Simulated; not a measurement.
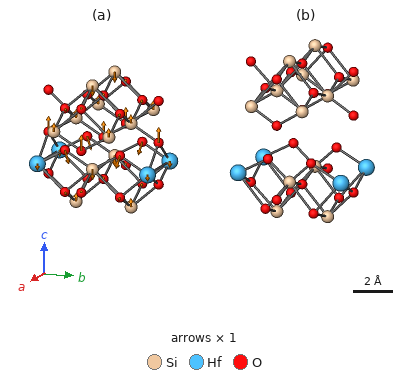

The structure of a crystal of HfSi3O8 (built on the tetragonal host type) before (left) and after (right) a relaxation, at one scale. The orange arrows give the displacements (the part carried along by the change of the cell is left out), at their true length.

A ball-and-stick model of the atoms within 4.2 Å of the atom that moves most (axes of the cell of the calculation), seen slightly off an axis.

The calculation used an electronic-structure code, DFT, PBE, plane waves, PAW.

The input:
```yaml
crystal:
  lattice:
    - [3.09224225, 0.0, 0.0]
    - [0.0, 6.18448451, 0.0]
    - [0.0, 0.0, 4.49481756]
  atoms:
    - { symbol: Si, position: [0.5, 0.25, 0.5] }
    - { symbol: Hf, position: [0.0, 0.0, 0.0] }
    - { symbol: O, position: [0.5, 0.0, 0.30279212] }
    - { symbol: O, position: [0.0, 0.25, 0.19720788] }
    - { symbol: O, position: [0.0, 0.25, 0.69720788] }
    - { symbol: O, position: [0.5, 0.0, 0.80279212] }
    - { symbol: Si, position: [0.5, 0.75, 0.5] }
    - { symbol: Si, position: [0.0, 0.5, 0.0] }
    - { symbol: O, position: [0.5, 0.5, 0.30279212] }
    - { symbol: O, position: [0.0, 0.75, 0.19720788] }
    - { symbol: O, position: [0.0, 0.75, 0.69720788] }
    - { symbol: O, position: [0.5, 0.5, 0.80279212] }
kpoints:
  mp_grid: { grid: [8, 4, 6] }
hamiltonian:
  xc: pbe
scf:
  occupations: { method: fermi_dirac, width: 0.02 }
relax:
  f_tol: 0.005
  cell: {}
output:
  write_density: true
  write_potential: true
  elf: true
  volumetric_format: npy
```

**Describe what moved and what it gained.**

The largest move relative to the cell is that of O9, 0.89 Å along +c. By element the largest moves are O 0.89 Å, Si 0.60 Å, Hf 0.38 Å. The volume changes by +54.1 %, with a 3.092 → 3.538 Å (+14.4 %), b 6.184 → 5.766 Å (−6.8 %), c 4.495 → 6.491 Å (+44.4 %). Some distances before and after: Si8–O9 2.060 → 3.885 Å, Si1–O4 2.060 → 3.681 Å, Hf2–O3 2.060 → 3.665 Å, Hf2–Hf2 3.092 → 3.538 Å. Near contacts open: Hf2–O3 (2.06 → 3.66 Å). Among the angles between lasting bonds that change: O4–Si8–O10 120.3° → 94.1°, O12–Si8–O12 120.3° → 146.2°, Si8–O12–Si8 120.3° → 146.2°. The space group stays Pmm2 (No. 25). The energy falls by 986 meV per atom in 43 accepted moves (52 points after the start). Largest force component: 9.1 eV/Å at the start, 0.0016 eV/Å at the end. The pressure goes from 98.08 to 0.01 GPa. The line search rejected the trial steps at points 8, 12 of the run, counted from 0. The SCF was repeated 7 times at an unchanged geometry on a basis and grid sized afresh for the cell, which shifted the energy by 70.5 meV per atom at most.

Timing: the PBE relaxation behind this (12 atoms in its input) took 4.4 min of wall time on one NVIDIA H100 GPU, with 2 threads of AMD EPYC 7R13 (Zen 3). The machine was shared with other jobs. The program was a development build.
